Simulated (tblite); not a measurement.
**Geometry relaxation, with input and output: C₆H₁₁AlO (part 1 of 2)**

- system: C₆H₁₁AlO
- method: GFN2-xTB geometry optimisation, gas phase (tblite 0.8.0)

It belongs to a series of runs on one base structure; here: H on C replaced by vinyl.

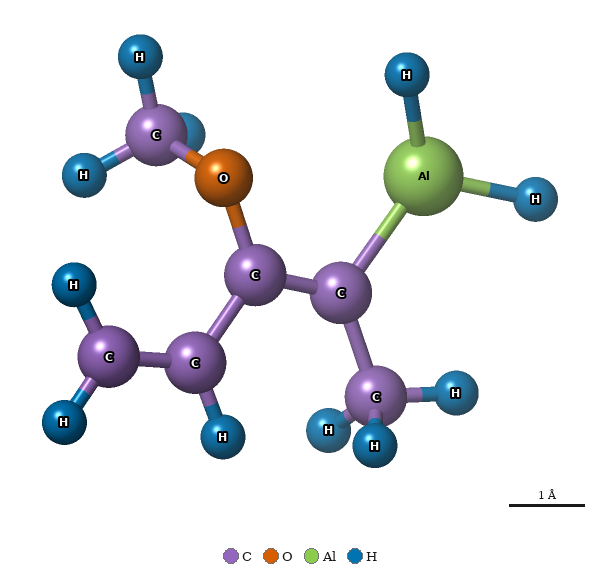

**Figure 1.** The starting structure (ball-and-stick view, seen at a tilt). Sticks mark near contacts. Bond lengths as drawn: Al–C 1.98 Å, Al–H 1.60 to 1.62 Å, C–C 1.31 to 1.49 Å, C–H 1.08 to 1.14 Å and C–O 1.39 to 1.43 Å.

Input file:
```
{"job": {"kind": "relax", "xc": "GFN2-xTB", "basis": "xTB"}, "charge": 0, "multiplicity": 1}
C     -1.331000     1.748100    -1.509100
C     -0.571000     1.452500    -0.485800
C      0.087700     0.146500    -0.307900
O     -0.058200    -0.883500    -1.229300
C     -1.228800    -1.695600    -1.092800
C      0.821500    -0.005300     0.776100
C      0.992900     1.094800     1.768900
Al     1.723500    -1.752300     1.038200
H     -1.540800     1.030200    -2.313400
H     -1.822500     2.719300    -1.622300
H     -0.428200     2.222500     0.263600
H     -1.164200    -2.475400    -1.908400
H     -1.364100    -2.153400    -0.111400
H     -2.118900    -1.084200    -1.331900
H      1.310300     2.050100     1.321400
H      1.796900     0.786900     2.512100
H      0.035700     1.248200     2.317900
H      2.025000    -2.615700    -0.294400
H      2.824400    -1.824400     2.201100
```

The first line tells a small driver script what to run in tblite; the rest is the geometry in Å.

Run on 1 CPU thread, shared host.

Launched with:
```bash
OMP_NUM_THREADS=1 python <driver script> task.json out
```

Log:
```
step      E/eV     max force
  0    -639.33165    2.087
  1    -639.52507    1.656
  2    -639.63978    1.137
  3    -639.72995    0.760
  4    -639.80443    0.698
  5    -639.83716    0.559
  6    -639.86430    0.434
  7    -639.88280    0.360
  8    -639.90046    0.503
  9    -639.91385    0.451
 10    -639.92792    0.331
 11    -639.94281    0.330
 12    -639.95755    0.357
 13    -639.97054    0.392
 14    -639.98122    0.273
 15    -639.98978    0.255
 16    -639.99707    0.210
 17    -640.00297    0.247
 18    -640.00795    0.240
 19    -640.01308    0.210
 20    -640.01944    0.245
 21    -640.02825    0.297
 22    -640.03975    0.333
 23    -640.05113    0.304
 24    -640.06022    0.206
 25    -640.06802    0.256
 26    -640.07485    0.264
 27    -640.08096    0.218
 28    -640.08602    0.192
 29    -640.08985    0.153
 30    -640.09331    0.169
 31    -640.09731    0.176
 32    -640.10192    0.163
 33    -640.10673    0.205
 34    -640.11107    0.156
 35    -640.11458    0.134
 36    -640.11741    0.122
 37    -640.11981    0.105
 38    -640.12193    0.101
 39    -640.12379    0.086
 40    -640.12508    0.070
 41    -640.12582    0.065
 42    -640.12638    0.071
 43    -640.12704    0.085
 44    -640.12783    0.081
 45    -640.12858    0.062
 46    -640.12917    0.053
 47    -640.12966    0.054
 48    -640.13023    0.069
 49    -640.13097    0.074
 50    -640.13182    0.067
 51    -640.13259    0.073
 52    -640.13333    0.060
 53    -640.13402    0.055
 54    -640.13454    0.050
 55    -640.13485    0.036
 56    -640.13506    0.031
 57    -640.13524    0.039
 58    -640.13541    0.047
 59    -640.13561    0.045
 60    -640.13584    0.036
 61    -640.13609    0.030
 62    -640.13631    0.035
 63    -640.13647    0.031
 64    -640.13661    0.028
 65    -640.13674    0.028
 66    -640.13689    0.028
 67    -640.13705    0.036
 68    -640.13725    0.039
 69    -640.13753    0.037
 70    -640.13792    0.054
 71    -640.13843    0.056
 72    -640.13905    0.068
 73    -640.13981    0.065
 74    -640.14084    0.077
 75    -640.14224    0.092
 76    -640.14403    0.105
 77    -640.14614    0.127
 78    -640.14855    0.109
 79    -640.14988    0.233
 80    -640.15198    0.231
 81    -640.15527    0.138
 82    -640.15833    0.143
 83    -640.16159    0.148
 84    -640.16612    0.274
 85    -640.16850    0.344
 86    -640.17916    0.200
 87    -640.18822    0.223
 88    -640.20259    0.337
 89    -640.22222    0.430
 90    -640.25353    0.598
 91    -640.27780    0.547
 92    -640.32373    0.502
 93    -640.34239    0.815
 94    -640.38623    0.680
 95    -640.43107    0.738
 96    -640.48646    0.925
 97    -640.54323    0.857
 98    -640.56353    0.788
 99    -640.60728    0.465
100    -640.59207    0.948
101    -640.64545    0.222
102    -640.65010    0.440
103    -640.65945    0.215
104    -640.66402    0.166
105    -640.66766    0.157
106    -640.67101    0.123
107    -640.67319    0.102
108    -640.67485    0.094
109    -640.67638    0.106
110    -640.67809    0.114
111    -640.68008    0.109
112    -640.68237    0.116
113    -640.68462    0.095
114    -640.68636    0.081
115    -640.68752    0.072
116    -640.68847    0.071
117    -640.68952    0.074
118    -640.69050    0.069
119    -640.69114    0.049
120    -640.69151    0.042
121    -640.69183    0.038
122    -640.69217    0.041
123    -640.69246    0.040
124    -640.69269    0.035
125    -640.69292    0.041
126    -640.69326    0.050
127    -640.69368    0.049
128    -640.69403    0.042
129    -640.69423    0.034
130    -640.69436    0.028
131    -640.69450    0.022
132    -640.69463    0.022
133    -640.69470    0.017
134    -640.69474    0.019
135    -640.69478    0.019
136    -640.69486    0.023
137    -640.69499    0.026
138    -640.69522    0.029
139    -640.69553    0.039
140    -640.69590    0.050
141    -640.69632    0.049
142    -640.69677    0.048
143    -640.69728    0.045
144    -640.69786    0.052
145    -640.69853    0.057
146    -640.69919    0.058
147    -640.69976    0.051
148    -640.69835    0.222
149    -640.70042    0.040
150    -640.70065    0.033
151    -640.70106    0.059
152    -640.70119    0.030
153    -640.70134    0.025
154    -640.70156    0.035
155    -640.70179    0.045
156    -640.70208    0.047
157    -640.70261    0.052
158    -640.70323    0.066
159    -640.69933    0.328
160    -640.70387    0.047
161    -640.70420    0.044
162    -640.70440    0.193
163    -640.70531    0.024
164    -640.70568    0.027
165    -640.70512    0.193
166    -640.70629    0.022
167    -640.70653    0.022
168    -640.70679    0.071
169    -640.70697    0.018
170    -640.70705    0.013
171    -640.70716    0.018
172    -640.70722    0.019
173    -640.70731    0.026
174    -640.70742    0.029
175    -640.70756    0.030
176    -640.70775    0.033
177    -640.70798    0.036
178    -640.70826    0.039
179    -640.70856    0.036
180    -640.70884    0.039
181    -640.70908    0.028
182    -640.70926    0.036
183    -640.70937    0.022
184    -640.70946    0.020
185    -640.70952    0.010
```

Trajectory as extended XYZ (Å, eV, eV/Å), 12 of the 186 frames kept, from step=0 to step=185:
```
19
Properties=species:S:1:pos:R:3:forces:R:3 step=0 energy=-639.33165
C    -1.3310    1.7481   -1.5091   -1.2600   0.2930  -1.6380
C    -0.5710    1.4525   -0.4858    0.2250  -0.3490  -0.0650
C     0.0877    0.1465   -0.3079   -1.1720   1.1140  -0.5890
O    -0.0582   -0.8835   -1.2293   -0.2030  -0.4340   0.4360
C    -1.2288   -1.6956   -1.0928   -0.0800   0.2740  -1.4730
C     0.8215   -0.0053    0.7761    0.6740  -0.9740   1.3790
C     0.9929    1.0948    1.7689    0.5910   0.1240   1.2760
Al    1.7235   -1.7523    1.0382    1.2990   0.2460  -1.0590
H    -1.5408    1.0302   -2.3134    0.1910   0.4100   0.4020
H    -1.8225    2.7193   -1.6223    0.2370  -0.4330   0.0660
H    -0.4282    2.2225    0.2636    0.0890  -0.3790  -0.0710
H    -1.1642   -2.4754   -1.9084    0.1390   0.6480   0.9870
H    -1.3641   -2.1534   -0.1114    0.3100  -0.0150   0.0810
H    -2.1189   -1.0842   -1.3319    0.1110  -0.1590   0.2500
H     1.3103    2.0501    1.3214   -0.0480  -0.4230   0.2010
H     1.7969    0.7869    2.5121   -0.8750   0.3140  -0.6240
H     0.0357    1.2482    2.3179    0.7070  -0.0010  -0.1820
H     2.0250   -2.6157   -0.2944   -0.3400  -0.0780   0.7470
H     2.8244   -1.8244    2.2011   -0.5950  -0.1780  -0.1240
19
Properties=species:S:1:pos:R:3:forces:R:3 step=17 energy=-640.00297
C    -1.4274    1.7111   -1.6448    0.0810  -0.0360   0.0050
C    -0.7126    1.4250   -0.5576   -0.0250  -0.0010   0.0350
C     0.0216    0.2124   -0.2249    0.0600   0.0790  -0.0030
O     0.0245   -0.8963   -1.0842   -0.0570   0.0500   0.0380
C    -1.1802   -1.6323   -1.0771   -0.0130  -0.0640   0.0600
C     0.8324    0.0467    0.8418   -0.0340   0.0910  -0.0120
C     1.0653    1.0959    1.8922   -0.0350   0.0230   0.0220
Al    1.8229   -1.6881    0.7889    0.0210  -0.0820  -0.1820
H    -1.6016    1.0165   -2.4500    0.0990  -0.0210   0.0180
H    -1.8444    2.6992   -1.7717   -0.0530  -0.1320   0.0030
H    -0.6075    2.2014    0.1916    0.0300  -0.0640  -0.0050
H    -1.0865   -2.3959   -1.8452    0.0210  -0.0190  -0.0750
H    -1.3255   -2.1258   -0.1068   -0.0240   0.0120   0.0340
H    -2.0508   -1.0021   -1.2840    0.0810   0.0120  -0.0020
H     1.4226    2.0324    1.4642    0.0630  -0.0280  -0.0110
H     1.8036    0.7271    2.6064    0.0400  -0.0010  -0.0040
H     0.1447    1.3064    2.4349   -0.0500   0.0050   0.0480
H     2.0100   -2.8406   -0.2480   -0.1700   0.1760   0.0330
H     2.6789   -1.8838    2.0668   -0.0330   0.0010  -0.0030
19
Properties=species:S:1:pos:R:3:forces:R:3 step=34 energy=-640.11107
C    -1.3875    1.5831   -1.7064    0.0070   0.0020   0.0740
C    -0.7653    1.4266   -0.5381   -0.0160  -0.0070   0.0510
C     0.0454    0.2913   -0.1365   -0.0630  -0.0050  -0.0490
O     0.0773   -0.8474   -0.9699    0.0720  -0.0340   0.0580
C    -1.1188   -1.6037   -1.0296    0.0580   0.0450   0.0280
C     0.8639    0.1361    0.9247   -0.0750   0.1010  -0.0930
C     1.1315    1.1582    1.9914   -0.0190   0.0020  -0.0320
Al    1.6786   -1.6780    0.6220   -0.0350  -0.0280  -0.0990
H    -1.3310    0.8576   -2.5040    0.0440   0.0620   0.0840
H    -1.9758    2.4658   -1.9032    0.0650  -0.0470  -0.0350
H    -0.8306    2.2049    0.2127   -0.0160  -0.0220  -0.0140
H    -0.9740   -2.3482   -1.8133   -0.0050   0.0190   0.0490
H    -1.3072   -2.1137   -0.0740   -0.0120   0.0290  -0.0580
H    -1.9711   -0.9648   -1.2727    0.0000  -0.0460   0.0310
H     1.5557    2.0805    1.5954   -0.0160  -0.0110  -0.1220
H     1.8439    0.7412    2.7029   -0.0120  -0.0230   0.0450
H     0.2145    1.4136    2.5231   -0.0220  -0.0150   0.0140
H     1.6579   -2.7971   -0.4657    0.0170   0.0710   0.1210
H     2.5828   -1.9970    1.8337    0.0270  -0.0940  -0.0530
19
Properties=species:S:1:pos:R:3:forces:R:3 step=50 energy=-640.13182
C    -1.3481    1.5839   -1.6886   -0.0200  -0.0180   0.0040
C    -0.7948    1.4202   -0.4897    0.0500   0.0100  -0.0150
C     0.0308    0.2911   -0.1068   -0.0250  -0.0410   0.0100
O     0.0861   -0.8368   -0.9496   -0.0330  -0.0190  -0.0270
C    -1.1005   -1.6036   -1.0149   -0.0280  -0.0180   0.0140
C     0.8596    0.1388    0.9442    0.0110   0.0400  -0.0200
C     1.1148    1.1918    1.9805    0.0230   0.0130   0.0290
Al    1.6552   -1.6849    0.5826    0.0220  -0.0380   0.0070
H    -1.2183    0.8573   -2.4728    0.0260   0.0110  -0.0410
H    -1.9359    2.4507   -1.9361    0.0070   0.0220   0.0330
H    -0.9044    2.1772    0.2756   -0.0230  -0.0090  -0.0040
H    -0.9473   -2.3563   -1.7875    0.0130   0.0120   0.0040
H    -1.2938   -2.1073   -0.0590   -0.0040  -0.0080   0.0060
H    -1.9604   -0.9789   -1.2647    0.0040   0.0020  -0.0100
H     1.5368    2.0935    1.5357   -0.0160  -0.0010  -0.0290
H     1.8252    0.8064    2.7093    0.0150   0.0040   0.0650
H     0.1951    1.4656    2.4994   -0.0010  -0.0070  -0.0060
H     1.5862   -2.7998   -0.4973    0.0050   0.0180   0.0280
H     2.6039   -2.0997    1.7321   -0.0230   0.0260  -0.0490
19
Properties=species:S:1:pos:R:3:forces:R:3 step=67 energy=-640.13705
C    -1.3178    1.6027   -1.6863    0.0160  -0.0040   0.0030
C    -0.7966    1.4022   -0.4787   -0.0310  -0.0160   0.0080
C     0.0254    0.2709   -0.0927    0.0020  -0.0030  -0.0140
O     0.0763   -0.8653   -0.9248   -0.0020   0.0060  -0.0210
C    -1.1165   -1.6225   -1.0050   -0.0040   0.0140   0.0040
C     0.8661    0.1352    0.9518   -0.0170   0.0010  -0.0030
C     1.1089    1.2087    1.9720    0.0030  -0.0010   0.0070
Al    1.6604   -1.6890    0.5687    0.0200  -0.0200   0.0170
H    -1.1494    0.9192   -2.5021   -0.0010  -0.0140   0.0050
H    -1.9066    2.4767   -1.9077    0.0110  -0.0050  -0.0020
H    -0.9487    2.1328    0.3051   -0.0010  -0.0070   0.0030
H    -0.9544   -2.3776   -1.7737   -0.0040   0.0090   0.0170
H    -1.3294   -2.1204   -0.0505   -0.0080  -0.0010  -0.0120
H    -1.9647   -0.9891   -1.2728    0.0030   0.0090  -0.0160
H     1.5216    2.1052    1.5084    0.0030  -0.0060  -0.0040
H     1.8137    0.8497    2.7199    0.0120   0.0000   0.0110
H     0.1793    1.4823    2.4734    0.0030   0.0040   0.0060
H     1.5726   -2.8177   -0.4941   -0.0040   0.0070   0.0100
H     2.6501   -2.0946    1.6815   -0.0040   0.0260  -0.0200
```

Timing: the GFN2-xTB geometry optimisation behind this (19 atoms in its input) needed 5 s of wall time on one thread of Intel Xeon at 2.5 GHz, with a peak memory of 0.18 GiB. The machine was shared, so the time is rough.
